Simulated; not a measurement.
# Single-point calculation of GeH2ClF (charge +1)

- system: GeH2ClF, charge +1, multiplicity 2
- method: B3LYP/def2-TZVPP, UKS

The geometry was optimised with wB97X-V/def2-SVP.

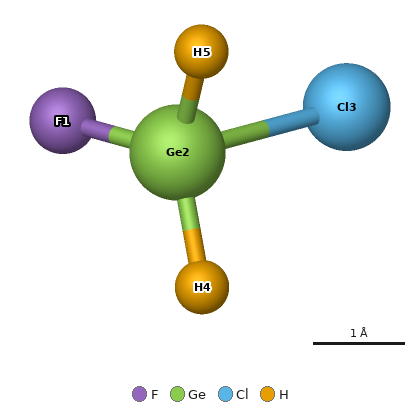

Fig. 1: The input geometry (ball-and-stick view, seen at a tilt; atoms are numbered from 1 in the order of the input). Sticks mark near contacts.

**Input**
```yaml
crystal:
  periodic: [false, false, false]
  atoms:
    - symbol: F
      position_ang: [-0.273923, -0.493064, 1.605724]
    - symbol: Ge
      position_ang: [0.310624, -0.240608, 0.033454]
    - symbol: Cl
      position_ang: [-1.430625, 1.291918, -0.744442]
    - symbol: H
      position_ang: [-0.016396, -1.380913, -0.913613]
    - symbol: H
      position_ang: [1.460220, 0.749067, -0.022623]
basis:
  gaussian:
    orbitals: def2-TZVPP
total_charge: 1
magnetization:
  spin_polarized: true
  initial_magnetization: 1
hamiltonian:
  xc: {name: B3LYP}
```

Run on 1 thread of Arm Neoverse V2, 24 GiB of memory available, shared host.

Run as:
```bash
dft run in.yaml --threads 1 --pin off --max-ram 3480MiB --events-out events.jsonl --progress --plain --runs-dir runs
```

**Log**
```
Functional definition: B3LYP
  name "B3LYP"
  parameter a0 = 0.2
  parameter ax = 0.72
  parameter ac = 0.81
  exchange = (1 - a0 - ax)*slater_x + ax*b88_x + a0*exact_x
  correlation = (1 - ac)*vwn_rpa_c + ac*lyp_c
976 factors; their error is unknown
mean field evaluation 1: about -71775.5003 eV, gradient 5.5e1 eV
mean field evaluation 2: about -71658.9916 eV, gradient 1.7e2 eV
mean field evaluation 4: about -71781.6201 eV, gradient 2.0e1 eV
mean field evaluation 8: about -71784.0448 eV, gradient 2.2e-1 eV
mean field evaluation 16: about -71784.2903 eV, gradient 1.0e-3 eV
mean field evaluation 32: about -71784.0848 eV, gradient 1.2e0 eV
mean field -71784.29029147 eV, -2638.0240110721 hartree, gradient 6.2e-6 eV, S^2 0.753725; 2 other end points of the search recorded, 0 dependent functions left out
reference -71784.29050659 eV, -2638.0240189774 hartree; 30, 29 occupied and 119, 120 virtual orbitals, 976 factors
Total energy: -71784.29050659 eV, -2638.0240189774 hartree
```

**Summary**

| quantity | value |
| --- | --- |
| outcome | converged |
| total energy | −2638.024019 hartree |
| basis functions | 149 |
| ⟨S²⟩ | 0.754 |
| SCF solution under orbital rotations | stable |
| wall time | 17 s |
| peak memory | 0.59 GiB |
